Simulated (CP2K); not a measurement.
**C2HClS (SMILES ClC1=CS1): PM3**

What is the vertical ionisation energy of C2HClS at PM3? 

The calculation is run with CP2K 2026.2.

2 further runs of the same task are left out: 1 that didn't finish, 1 set aside as unsound or not needed.

### 1 Starting point

The species is C2HClS (5 atoms), meant as a singlet with charge 0. As SMILES, `ClC1=CS1`. The shape is that of a GFN2-xTB optimisation.

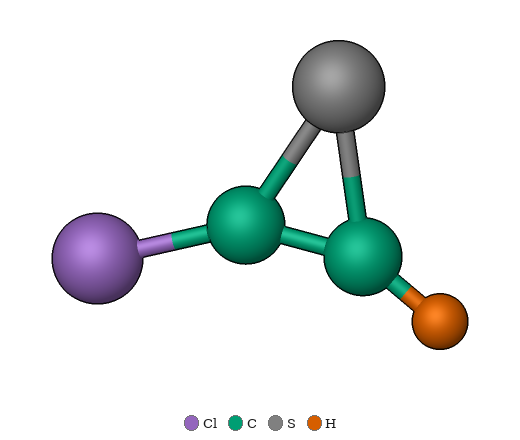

Viewed from a chosen angle; chlorine purple, carbon teal, sulfur grey, hydrogen orange.

### 2 Energy and gradient at PM3

molecule.inp

```
&GLOBAL
  PROJECT molecule
  RUN_TYPE ENERGY_FORCE
  PRINT_LEVEL MEDIUM
&END GLOBAL

&FORCE_EVAL
  METHOD QS
  &DFT
    ! Quickstep
    &QS
      METHOD PM3
      EPS_DEFAULT 1.0E-10
      &SE
        &COULOMB
          CUTOFF [angstrom] 50
          RC_RANGE [angstrom] 0
        &END COULOMB
        &EXCHANGE
          CUTOFF [angstrom] 50
          RC_RANGE [angstrom] 0
        &END EXCHANGE
      &END SE
    &END QS
    &POISSON
      PERIODIC NONE
      POISSON_SOLVER ANALYTIC
    &END POISSON
    ! SCF settings
    &SCF
      SCF_GUESS ATOMIC
      EPS_SCF 1.0E-06
      MAX_SCF 150
      ADDED_MOS 4
      &DIAGONALIZATION
        ALGORITHM STANDARD
      &END DIAGONALIZATION
      &MIXING
        METHOD DIRECT_P_MIXING
        ALPHA 0.4
      &END MIXING
    &END SCF
    ! extra output
    &PRINT
      &MOMENTS
        PERIODIC F
        REFERENCE COM
        MAX_MOMENT 1
      &END MOMENTS
      &MO ON
        ENERGIES T
        OCCUPATION_NUMBERS T
        NDIGITS 6
        &EACH
          QS_SCF 0
        &END EACH
        ADD_LAST NUMERIC
      &END MO
      &HIRSHFELD OFF
      &END HIRSHFELD
    &END PRINT
  &END DFT
  ! structure
  &SUBSYS
    ! vacuum box
    &CELL
      ABC 13.7 11.4 12
      PERIODIC NONE
    &END CELL
    &COORD
      Cl    -2.022560    -0.411950     0.712440
      C     -0.542980    -0.029950     0.078940
      C      0.743230    -0.092530     0.079330
      S      0.141350     0.944490    -1.330600
      H      1.680960    -0.410060     0.459890
    &END COORD
    &TOPOLOGY
      &CENTER_COORDINATES
      &END CENTER_COORDINATES
    &END TOPOLOGY
  &END SUBSYS
  &PRINT
    &FORCES ON
    &END FORCES
  &END PRINT
&END FORCE_EVAL
```

Run with:

```sh
$ OMP_NUM_THREADS=1 cp2k.psmp molecule.inp > molecule.out
```

The log of the run:

```text
CP2K| version string:                                       CP2K version 2026.2
[...]
 GLOBAL| Method name                                                        CP2K
[...]
 GLOBAL| Run type                                                   ENERGY_FORCE
[...]
                             - Atoms:                                          5
[...]
                             - Spherical basis functions:                     17
[...]
 Number of electrons:                                                         22
[...]
     1 P_Mix/Diag. 0.40E+00    0.0     0.77630002       -23.5947916093 -2.36E+01
[...]
    17 DIIS/Diag.  0.14E-06    0.0     0.00000029       -27.6364522177 -1.73E-12
  *** SCF run converged in    17 steps ***
  Core-core repulsion energy [eV]:                           1069.16455984416302
  Core Hamiltonian energy [eV]:                             -1136.43174126835561
  Two-electron integral energy [eV]:                        -1369.51785660887094
  Electronic energy [eV]:                                   -1821.19066957279119
  Total energy [eV]:                                         -752.02610972862806
  Atomic reference energy [eV]:                               755.39868282841041
  Heat of formation [kcal/mol]:                                77.77338944607840
[...]
 SE_DIPOLE| Moment [Debye]          0.16778782       1.46230200      -2.05603513
 SE_DIPOLE| Derivative [a.u.]       0.00000000       0.00000000       0.00000000
 ENERGY| Total FORCE_EVAL ( QS ) energy [hartree]            -27.636452217678851
 FORCES| Atomic forces [hartree/bohr]
 FORCES|   Atom     x               y               z               |f|
 FORCES|      1  2.65148804E-02  4.02492081E-03 -7.38677588E-03   2.78173207E-02
 FORCES|      2 -4.80994664E-02  6.97727808E-04  2.21481143E-03   4.81554865E-02
 FORCES|      3  1.38879920E-02  7.38399592E-03 -1.12562950E-02   1.93417656E-02
 FORCES|      4  4.32226737E-04 -6.52393147E-03  9.11006657E-03   1.12134658E-02
 FORCES|      5  7.26436726E-03 -5.58271306E-03  7.31819287E-03   1.17257692E-02
 FORCES| Sum     4.99600361E-16  2.49800181E-16 -2.49800181E-16
 FORCES| Total atomic force                                       6.11882980E-16
[...]
```

It took 0.45 s on 1 thread of Arm Neoverse N1, shared host; peak memory 0.14 GiB.

### 3 The doublet cation

mol.inp

```
&GLOBAL
  PROJECT mol
  RUN_TYPE ENERGY_FORCE
  PRINT_LEVEL MEDIUM
&END

&FORCE_EVAL
  METHOD QS
  &DFT
    CHARGE 1
    MULTIPLICITY 2
    UNRESTRICTED_KOHN_SHAM T
    &QS
      METHOD PM3
      EPS_DEFAULT 1.0E-10
      &SE
        &COULOMB
          CUTOFF [angstrom] 50
          RC_RANGE [angstrom] 0
        &END
        &EXCHANGE
          CUTOFF [angstrom] 50
          RC_RANGE [angstrom] 0
        &END
      &END
    &END
    &POISSON
      PERIODIC NONE
      POISSON_SOLVER ANALYTIC
    &END
    # self-consistent field
    &SCF
      SCF_GUESS ATOMIC
      EPS_SCF 1.0E-06
      MAX_SCF 150
      ADDED_MOS 8
      &DIAGONALIZATION
        ALGORITHM STANDARD
      &END
      &MIXING
        METHOD DIRECT_P_MIXING
        ALPHA 0.4
      &END
    &END
    &PRINT
      &MOMENTS
        PERIODIC F
        REFERENCE COM
        MAX_MOMENT 1
      &END
      &MO ON
        ENERGIES T
        OCCUPATION_NUMBERS T
        NDIGITS 6
        &EACH
          QS_SCF 0
        &END
        ADD_LAST NUMERIC
      &END
      &HIRSHFELD OFF
      &END
    &END
  &END
  # structure
  &SUBSYS
    &CELL
      ABC 13.7 11.4 12
      PERIODIC NONE
    &END
    &COORD
      Cl    -2.022560    -0.411950     0.712440
      C     -0.542980    -0.029950     0.078940
      C      0.743230    -0.092530     0.079330
      S      0.141350     0.944490    -1.330600
      H      1.680960    -0.410060     0.459890
    &END
    &TOPOLOGY
      &CENTER_COORDINATES
      &END
    &END
  &END
  # extra output
  &PRINT
    &FORCES ON
    &END
  &END
&END
```

Run with:

```sh
$ OMP_NUM_THREADS=1 cp2k.psmp -i mol.inp -o mol.out
```

The log of the run:

```text
CP2K| version string:                                       CP2K version 2026.2
[...]
 GLOBAL| Method name                                                        CP2K
[...]
 GLOBAL| Run type                                                   ENERGY_FORCE
[...]
 *** WARNING in qs_environment.F:2191 :: More ADDED_MOs requested for beta ***
 *** spin than available.                                                  ***
 *** WARNING in qs_environment.F:2210 :: More added MOs requested than     ***
 *** available. The full set of unoccupied MOs will be used. Use           ***
 *** 'ADDED_MOS -1' to always use all available MOs and to get rid of this ***
[...]
                             - Atoms:                                          5
[...]
                             - Spherical basis functions:                     17
[...]
 Number of electrons:                                                         11
[...]
     1 P_Mix/Diag. 0.40E+00    0.0     0.37995935       -23.0427008220 -2.30E+01
[...]
    35 DIIS/Diag.  0.25E-06    0.0     0.00000052       -27.3252215266 -2.85E-12
  *** SCF run converged in    35 steps ***
  Core-core repulsion energy [eV]:                           1069.16455984416302
  Core Hamiltonian energy [eV]:                             -1092.30148627247172
  Two-electron integral energy [eV]:                        -1440.84033099613703
  Electronic energy [eV]:                                   -1812.72165177054012
  Total energy [eV]:                                         -743.55709192637721
  Atomic reference energy [eV]:                               755.39868282841041
  Heat of formation [kcal/mol]:                               273.07359503768885
[...]
 SE_DIPOLE| Moment [Debye]         -1.88173277      -0.17790730       0.37643216
 SE_DIPOLE| Derivative [a.u.]       0.00000000       0.00000000       0.00000000
 ENERGY| Total FORCE_EVAL ( QS ) energy [hartree]            -27.325221526624645
 FORCES| Atomic forces [hartree/bohr]
 FORCES|   Atom     x               y               z               |f|
 FORCES|      1  4.15152200E-02  8.03280547E-03 -1.39933718E-02   4.45404750E-02
 FORCES|      2 -9.65419622E-02 -8.56364560E-05  6.57175936E-03   9.67654164E-02
 FORCES|      3  3.62015726E-02  1.91049099E-02 -2.91653072E-02   5.02609848E-02
 FORCES|      4  5.57406707E-03 -1.93197209E-02  2.66648920E-02   3.33966811E-02
 FORCES|      5  1.32511025E-02 -7.73235798E-03  9.92202767E-03   1.82709526E-02
 FORCES| Sum     1.11022302E-16  1.38777878E-16 -4.99600361E-16
 FORCES| Total atomic force                                       5.30269528E-16
[...]
```

It took 0.53 s on 1 thread of Arm Neoverse N1, shared host; peak memory 0.14 GiB.

### 4 Results

At PM3:

```
                                                 quantity           value
                             singlet C2HClS: total energy    -27.63645 Eh
                            singlet C2HClS: dipole moment          2.53 D
                              singlet C2HClS: HOMO energy        -8.79 eV
                              singlet C2HClS: LUMO energy        -0.83 eV
                            singlet C2HClS: HOMO–LUMO gap         7.95 eV
singlet C2HClS: heat of formation at this unrelaxed shape   77.8 kcal/mol
                 singlet C2HClS: largest force on an atom      2.476 eV/Å
                             doublet cation: total energy    -27.32522 Eh
       doublet cation: HOMO energy (highest over α and β)       -15.25 eV
        doublet cation: LUMO energy (lowest over α and β)        -8.07 eV
doublet cation: heat of formation at this unrelaxed shape  273.1 kcal/mol
                 doublet cation: largest force on an atom      4.976 eV/Å
       vertical ionisation energy (to the doublet cation)        8.469 eV
```

What this shows: Removing an electron at fixed nuclei costs 8.47 eV (195 kcal/mol). The largest force (singlet C2HClS) is 2.48 eV/Å: the shape isn't a stationary point for this species at this level.
